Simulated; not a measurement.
Geometry relaxation, with input and output: AlHCl

- system: AlHCl, multiplicity 2
- method: PBE0/def2-SVP, UKS

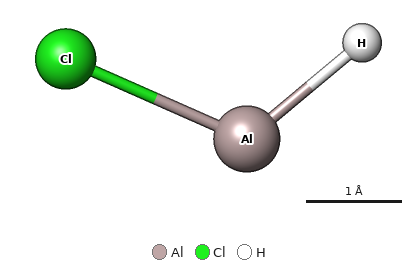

*The starting structure (ball-and-stick view, seen on its broad side). Sticks mark near contacts.*

### Key numbers

- outcome: converged
- total energy: −702.754385 hartree
- basis functions: 41
- largest force: 0.002 eV/Å
- ⟨S²⟩: 0.753
- SCF solution under orbital rotations: stable
- dipole moment: 1.54 D
- hardware: 1 thread of Arm Neoverse V1, 112 GiB of memory available, shared host
- wall time: 5.1 s
- peak memory: 0.11 GiB

### The input
```yaml
crystal:
  periodic: [false, false, false]
  atoms:
    - {symbol: Al, position_ang: [1.094800, -0.612400, 0.543100]}
    - {symbol: Cl, position_ang: [1.783400, -2.223100, -0.622900]}
    - {symbol: H, position_ang: [1.901100, -0.314000, 1.869500]}
basis:
  gaussian: {orbitals: def2-SVP}
magnetization: {spin_polarized: true, initial_magnetization: 1}
hamiltonian: {xc: pbe0}
relax: {}
```

Launched with:
```bash
dft run job.yaml --threads 1 --pin off --max-ram 3480MiB --events-out events.jsonl --progress --plain --runs-dir runs
```

### What the program printed
```
The last accepted step is kept in runs//last_step.txt (removed where the run ends without a failure and the disk answers)
Functional definition: PBE0
  name "PBE0"
  parameter a = 0.25
  parameter kappa = 0.804
  parameter beta = 0.06672455060314922
  exchange = (1 - a)*pbe_x(kappa = kappa, mu = beta*pi^2/3) + a*exact_x
  correlation = pbe_c(beta = beta)
397 factors; integrals over basis functions are off by at most 1.6e-4 eV
mean field evaluation 1: about -19122.2974 eV, gradient 9.1e0 eV
mean field evaluation 2: about -19122.4916 eV, gradient 8.4e0 eV
mean field evaluation 4: about -19122.9122 eV, gradient 2.5e-1 eV
mean field evaluation 8: about -19122.9142 eV, gradient 3.8e-3 eV
mean field evaluation 16: about -19122.9142 eV, gradient 2.2e-5 eV
mean field -19122.91423635 eV, -702.7541362089 hartree, gradient 2.2e-5 eV, S^2 0.752454; 0 other end points of the search recorded, 0 dependent functions left out
the calculation of the forces begins
reference -19122.91426048 eV, -702.7541370958 hartree; 16, 15 occupied and 25, 26 virtual orbitals, 397 factors
relax step   1: F+E_penalty+E_count = -19122.91423635 eV  Δ(F+E_penalty+E_count) = +0.000e0 eV  max|allowed force component| = 2.908e-1 eV/Å  Δτ_max = 0.0000 Å  (26 SCF iters, accepted)
these checks for a lower state are left out or cut short: starts, cluster_reference, orbital_swaps, neighbouring_geometries, increment
397 factors; integrals over basis functions are off by at most 1.8e-4 eV
mean field -19122.92066891 eV, -702.7543726013 hartree, gradient 4.9e-5 eV, S^2 0.752649; 0 other end points of the search recorded, 0 dependent functions left out
the calculation of the forces begins
reference -19122.92069301 eV, -702.7543734868 hartree; 16, 15 occupied and 25, 26 virtual orbitals, 397 factors
relax step   2: F+E_penalty+E_count = -19122.92066891 eV  Δ(F+E_penalty+E_count) = -6.433e-3 eV  max|allowed force component| = 6.109e-2 eV/Å  Δτ_max = 0.0183 Å  (26 SCF iters, accepted)
these checks for a lower state are left out or cut short: starts, cluster_reference, orbital_swaps, neighbouring_geometries, increment
397 factors; integrals over basis functions are off by at most 1.8e-4 eV
mean field -19122.92096943 eV, -702.7543836451 hartree, gradient 1.9e-5 eV, S^2 0.752713; 0 other end points of the search recorded, 0 dependent functions left out
the calculation of the forces begins
reference -19122.92099350 eV, -702.7543845297 hartree; 16, 15 occupied and 25, 26 virtual orbitals, 397 factors
relax step   3: F+E_penalty+E_count = -19122.92096943 eV  Δ(F+E_penalty+E_count) = -3.005e-4 eV  max|allowed force component| = 1.335e-3 eV/Å  Δτ_max = 0.0035 Å  (22 SCF iters, accepted)
397 factors; integrals over basis functions are off by at most 1.8e-4 eV
mean field evaluation 32: about -19122.2838 eV, gradient 9.2e0 eV
```

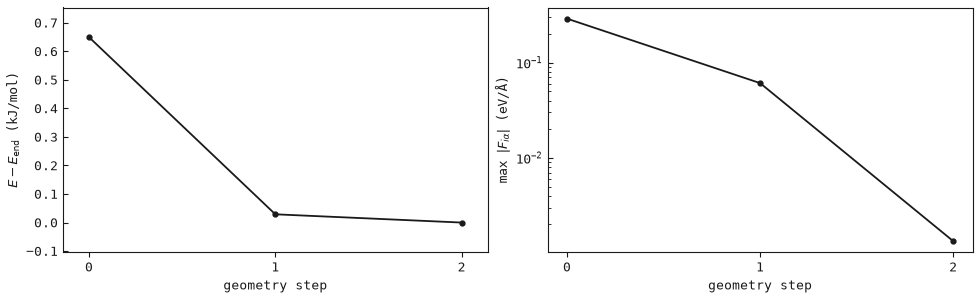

*Progress of the relaxation, step by step (the first geometry is step 0 here and step 1 in the log).*

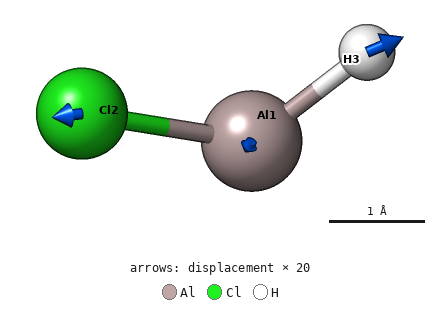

*The starting structure with the displacements as blue arrows, magnified 20 times (ball-and-stick view, seen at a tilt). The two geometries are laid on each other by the best rigid fit.*

After 2 geometry steps the energy has fallen by 0.65 kJ/mol. Largest force component: 0.29 eV/Å at the start, 0.0013 eV/Å at the end. The largest move after the best rigid fit is that of H3, 0.021 Å. Largest moves by element: H 0.021 Å, Cl 0.017 Å, Al 0.008 Å. Among the contacts that change: Al1–H3 1.581 → 1.608 Å, Al1–Cl2 2.104 → 2.120 Å. (Atoms are counted from 1 in the order of the input.)

```
mean field -19122.92096943 eV, -702.7543836451 hartree, gradient 1.9e-5 eV, S^2 0.752713; 1 other end points of the search recorded, 0 dependent functions left out
the calculation of the forces begins
reference -19122.92099350 eV, -702.7543845297 hartree; 16, 15 occupied and 25, 26 virtual orbitals, 397 factors
Total energy: -19122.92099350 eV, -702.7543845297 hartree
Atom 0 at     1.088564    -0.610828     0.537622 Å, force     0.000664    -0.000084     0.000686 eV/Å
Atom 1 at     1.784303    -2.234313    -0.635643 Å, force    -0.000197    -0.000893    -0.001335 eV/Å
Atom 2 at     1.906433    -0.304359     1.887721 Å, force    -0.000467     0.000977     0.000649 eV/Å
Dipole moment:    -0.162750     0.250216     0.114812 e Å
```

### Trajectory as extended XYZ (Å, eV, eV/Å), 3 frames, from step=1 to step=3
```
3
Properties=species:S:1:pos:R:3:forces:R:3 step=1 energy=-19122.91424
Al    1.0948   -0.6124    0.5431   -0.2535   0.1292  -0.1422
Cl    1.7834   -2.2231   -0.6229    0.0819  -0.1996  -0.1486
H     1.9011   -0.3140    1.8695    0.1716   0.0704   0.2908
3
Properties=species:S:1:pos:R:3:forces:R:3 step=2 energy=-19122.92067
Al    1.0913   -0.6120    0.5394   -0.0571   0.0244  -0.0379
Cl    1.7835   -2.2327   -0.6347    0.0172  -0.0354  -0.0232
H     1.9045   -0.3047    1.8849    0.0400   0.0110   0.0611
3
Properties=species:S:1:pos:R:3:forces:R:3 step=3 energy=-19122.92097
Al    1.0886   -0.6108    0.5376    0.0007  -0.0001   0.0007
Cl    1.7843   -2.2343   -0.6356   -0.0002  -0.0009  -0.0013
H     1.9064   -0.3044    1.8877   -0.0005   0.0010   0.0006
```
